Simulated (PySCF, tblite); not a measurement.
# C3H15NSi3: geometry, infrared bands and NMR shifts

Aim: predict the infrared bands and NMR shifts of C3H15NSi3 (`[SiH3]NCCC([SiH3])[SiH3]`).

Computed with tblite 0.8.0 and PySCF 2.14.0, with density-fitted response routines of our own, on a single molecule in the gas phase. Atoms are numbered from 0 throughout.

## (1) The starting structure

22 atoms, charge 0, multiplicity 1; geometry from: force field or distance geometry start.

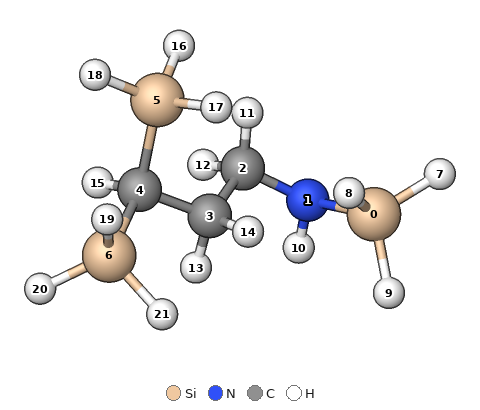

As it starts; silicon light orange, nitrogen blue, carbon grey, hydrogen white, atoms numbered.

## (2) Geometry optimisation with GFN2-xTB

Job settings and geometry (Å):

```
{"job": {"kind": "relax", "xc": "GFN2-xTB", "basis": "xTB"}, "charge": 0, "multiplicity": 1}
Si     2.809500     0.219100     0.940700
N      2.354500     0.026100    -0.764500
C      1.027400     0.375400    -1.101200
C      0.106000    -0.484400    -0.307100
C     -1.358100    -0.239600    -0.545500
Si    -1.687600     1.544300    -0.110000
Si    -2.312500    -1.385900     0.550900
H      3.927400     1.177900     1.048700
H      1.686900     0.671300     1.779000
H      3.233800    -1.123500     1.422500
H      2.598700    -0.932900    -1.098700
H      0.757700     1.443200    -0.946700
H      0.809100     0.160900    -2.169900
H      0.289600    -1.541500    -0.673300
H      0.347400    -0.498100     0.782600
H     -1.648400    -0.394500    -1.604500
H     -0.996000     2.483100    -0.978000
H     -1.232300     1.792500     1.275800
H     -3.117500     1.826900    -0.121800
H     -3.090900    -0.576600     1.495500
H     -3.163800    -2.318100    -0.181300
H     -1.351200    -2.206100     1.305900
```

Run with:

```console
OMP_NUM_THREADS=1 python probes_run.py task.json out
```

The driver reads the jobs from task.json and runs them one after another.

**Question.** This job is followed by: GFN2-xTB harmonic vibrations, gas phase; GIAO PBE0/pcSseg-1 NMR shielding, non-relativistic, gas phase. Predict these results of the whole session: strongest single infrared mode (GFN2-xTB); zero-point energy (GFN2-xTB); ¹³C shifts against TMS (PBE0/pcSseg-1); ¹H shifts against TMS (PBE0/pcSseg-1, means over atoms taken as alike); ²⁹Si shifts against TMS (PBE0/pcSseg-1, means over atoms taken as alike); ¹⁵N shifts against NH3 (PBE0/pcSseg-1); surface potential, least and greatest.

**Answer**, as computed:

```
                                                                quantity                                    value
                               strongest single infrared mode (GFN2-xTB)                    2268 cm⁻¹, 784 km/mol
                                            zero-point energy (GFN2-xTB)                           101.1 kcal/mol
                                  ¹³C shifts against TMS (PBE0/pcSseg-1)                      53.3, 39.2, 0.4 ppm
  ¹H shifts against TMS (PBE0/pcSseg-1, means over atoms taken as alike)  4.66, 3.93, 2.93, 1.57, 0.15, -0.05 ppm
²⁹Si shifts against TMS (PBE0/pcSseg-1, means over atoms taken as alike)                         -57.1, -66.2 ppm
                                  ¹⁵N shifts against NH3 (PBE0/pcSseg-1)                                 29.0 ppm
                                   surface potential, least and greatest                       -0.81 V and 1.39 V
```

Over 219 steps the energy fell by 0.840 eV; of the close pairs, Si0–N1 changed most, 1.775 to 1.718 Å. All 60 modes are real, so the xTB geometry is a minimum. The strongest single mode, at 2268 cm⁻¹, moves mainly H20. Unscaled tight-binding wavenumbers are off by several per cent, some by more. Its intensities can rank the bands wrongly. The most deshielded carbon is C2 (sp3 CH2 bonded to N), at 53.3 ppm: pulled downfield by the heteroatom. At PBE0/pcSseg-1: The widest tensor belongs to Si0: span 119 ppm, with a paramagnetic part of -474 ppm.

Wall time with 22 atoms in the input: PBE0/pcSseg-1 NMR shielding in PySCF, 2.2 min, on one thread of Intel Xeon at 2.5 GHz. The hosts were shared with other jobs, which can slow a run.
